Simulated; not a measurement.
**BSiNH (quartet): trial inputs and their diagnosis**

2 inputs are run for BSiNH (quartet) as typed; the log has to tell whether the result can be used and what must change.

Method: the settings change from run to run; program: unnamed code, Gaussian basis.

19 further runs of the same task are left out: 6 that didn't finish, 13 set aside as unsound or not needed.

## Step 1: The system

The geometry is a PBE0/def2-TZVP stationary point (not a proven minimum) of the parent state, kept for this charge and spin.

4 atoms, charge 0, spin multiplicity 4.

Atoms are counted from 1 here; the program's logs count them from 0.

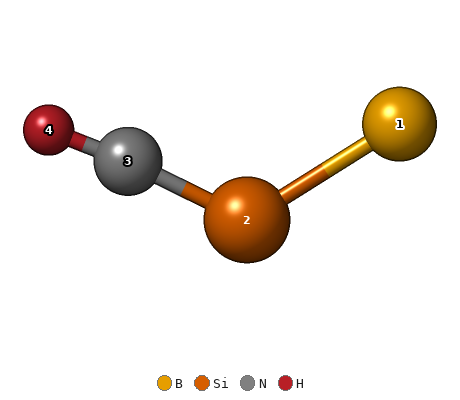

The geometry (boron amber, silicon orange, nitrogen grey, hydrogen red); atoms are numbered from 1 in the order of the file.

## Step 2: Input 1

in.yaml reads:

```yaml
crystal:
  periodic: [false, false, false]
  atoms:
    - {symbol: B, position_ang: [0.000000, -0.556516, 1.882798]}
    - {symbol: Si, position_ang: [0.000000, 0.426125, 0.012979]}
    - {symbol: N, position_ang: [0.000000, -0.366966, -1.319729]}
    - {symbol: H, position_ang: [0.000000, -0.805058, -2.216804]}
basis:
  gaussian: {orbitals: STO-3G}
magnetization: {spin_polarized: false, initial_magnetization: 3}
correlation: {active_space: {window: {electrons: 5, orbitals: 5}, places: [1, 2]}}
```

Run with:

```
dft run in.yaml --threads 1 --pin off --events-out ev --progress --plain --max-ram 2393MiB
```

What it wrote:

```text
Error: invalid value for `correlation.active_space`: name one of window, places and ras
```

It took 0.03 s on 1 thread of Intel Xeon 6975P-C, shared host.

**Diagnosis.** The run was refused. The active space is defined twice. To mend it, keep one definition.

## Step 3: Input 2

in.yaml reads:

```yaml
crystal:
  periodic: [false, false, false]
  atoms:
    - {symbol: B, position_ang: [0.000000, -0.556516, 1.882798]}
    - {symbol: Si, position_ang: [0.000000, 0.426125, 0.012979]}
    - {symbol: N, position_ang: [0.000000, -0.366966, -1.319729]}
    - {symbol: H, position_ang: [0.000000, -0.805058, -2.216804]}
basis:
  gaussian: {orbitals: cc-pVDZ}
magnetization: {spin_polarized: false, initial_magnetization: 3}
correlation: {method: dmrg, electrons: valence}
```

Same command.

What it wrote:

```text
Error: YAML parse error: error: line 11 column 23: unknown variant `dmrg`, expected one of mp2, rpa, ccsd, ccsd_t, bccd, bccd_t, ccsdt, ccsdt_q, ccsdt_q_b, ccsdtq, fci, sc_nevpt2, fic_nevpt4_sd, fic_mrcisd_q, fic_mrcisd_q_relaxed
  --> <input>:11:23
   |
 9 |   gaussian: {orbitals: cc-pVDZ}
10 | magnetization: {spin_polarized: false, initial_magnetization: 3}
11 | correlation: {method: dmrg, electrons: valence}
   |                       ^ unknown variant `dmrg`, expected one of mp2, rpa, ccsd, ccsd_t, bccd, bccd_t, ccsdt, ccsdt_q, ccsdt_q_b, ccsdtq, fci, sc_nevpt2, fic_nevpt4_sd, fic_mrcisd_q, fic_mrcisd_q_relaxed
```

It took 0.03 s on 1 thread of Intel Xeon 6975P-C, shared host.

**Diagnosis.** The run was refused. The method's name isn't one that the program knows. Cure: name one from the list in the message.

## Step 4: How the runs ended

```
input               level    ended                                               cause    time
    1  CASSCF(5,5)/STO-3G  refused                   the active space is defined twice  0.03 s
    2      'dmrg'/cc-pVDZ  refused  the method's name isn't one that the program knows  0.03 s
```

2 refused.
